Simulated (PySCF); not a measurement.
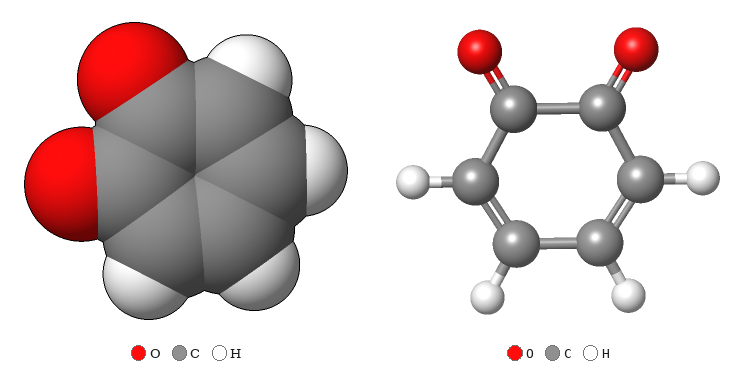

Both panels show the same species.

Identify the structure.

The molecule is C₆H₄O₂. SMILES: `O=C1C=CC=CC1=O`. Independent rings (smallest set): 1 of 6 members. Among its groups: ketone, alkene. The point group is C2v. All atoms lie on one plane. Coordination: 6 C trigonal planar.

The parts below concern this one geometry. Atoms keep their numbers from picture to picture. The computed structure is the end point of a PBE0-D3(BJ)/def2-SVP optimisation. No frequency run is at hand to confirm it as a minimum.

## Geometry

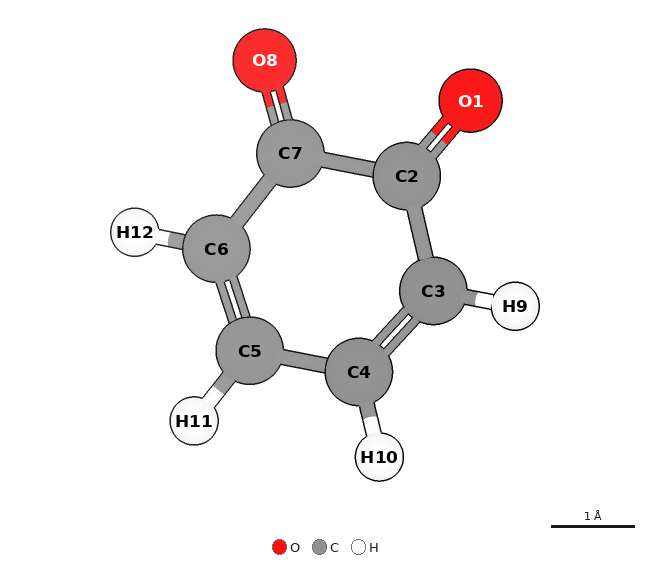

No frequency run is at hand to confirm it as a minimum.

Give these bond angles: C3–C4–C5, C5–C4–H10, C3–C4–H10, C2–C3–C4, C4–C3–H9, C2–C3–H9, C3–C2–C7, O1–C2–C7, O1–C2–C3.

```
    angle  degrees
 C3–C4–C5    122.2
C5–C4–H10    117.8
C3–C4–H10    120.0
 C2–C3–C4    120.5
 C4–C3–H9    122.6
 C2–C3–H9    116.9
 C3–C2–C7    117.2
 O1–C2–C7    119.7
 O1–C2–C3    123.1
```

## Excitation

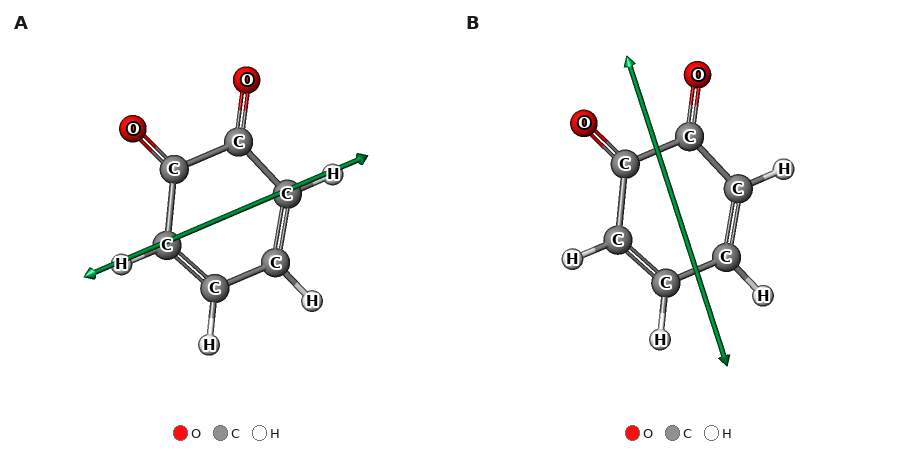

The double arrows show the directions of two transition dipoles from the ground state (lengths mean nothing). No frequency run is at hand to confirm it as a minimum. Properties computed with TDDFT CAM-B3LYP/def2-SVPD, vertical, gas phase, core orbitals frozen in the response (PySCF 2.14.0).

Question: One belongs to singlet state 2 and one to singlet state 5. Which is which?

Answer: A: state 2, 3.36 eV (369 nm), oscillator strength 0.054, mainly HOMO−1 → LUMO (weight 0.98).
B: state 5, 6.04 eV (205 nm), oscillator strength 0.095, mainly HOMO−3 → LUMO (weight 0.82).

## Ring current

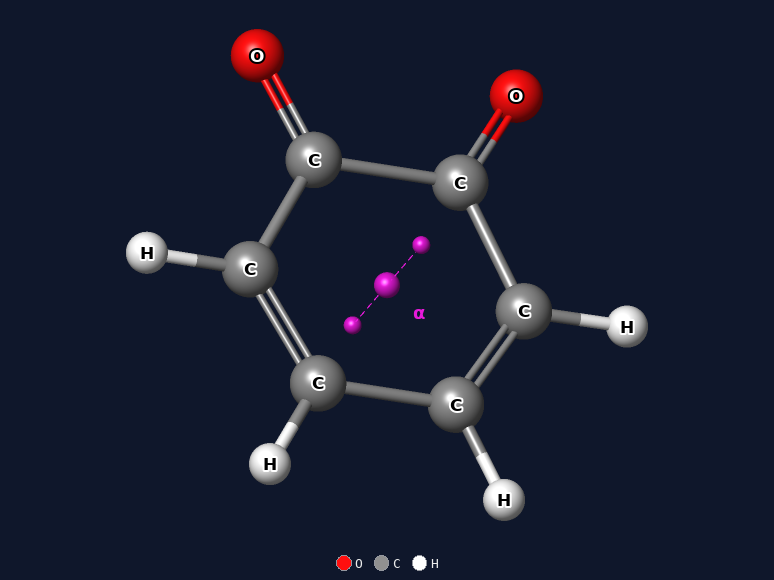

The small points mark where nucleus-independent chemical shifts (NICS) were computed: at the centre of each lettered ring and 1 Å above and below it. No frequency run is at hand to confirm it as a minimum. Properties computed with GIAO PBE0/pcSseg-1 NMR shielding, non-relativistic, IEF-PCM methanol (PySCF 2.14.0).

Give NICS(0), NICS(1) and the out-of-plane component NICS(1)zz for each ring (means of the two sides).

```csv
ring,members,NICS(0),NICS(1),NICS(1)zz
α,C6,11.1,2.4,8.6
```

Values in ppm.

## NMR shielding

The questions are on isotropic NMR shieldings of the H atoms. No frequency run is at hand to confirm it as a minimum. Properties computed with GIAO PBE0/pcSseg-1 NMR shielding, non-relativistic, IEF-PCM methanol (PySCF 2.14.0).

Give the isotropic NMR shieldings of the H atoms atom by atom.

```json
{"atom": "H9", "σ (ppm)": "24.80"}
{"atom": "H10", "σ (ppm)": "23.88"}
{"atom": "H11", "σ (ppm)": "23.88"}
{"atom": "H12", "σ (ppm)": "24.80"}
```

Wall times with 12 atoms in the input: PBE0/pcSseg-1 NMR shielding, 15 s; TDDFT CAM-B3LYP/def2-SVPD, 33 s; PBE0-D3(BJ)/def2-SVP geometry optimisation, 51 s. They ran on one thread (processor not recorded). This isn't a like-for-like benchmark.
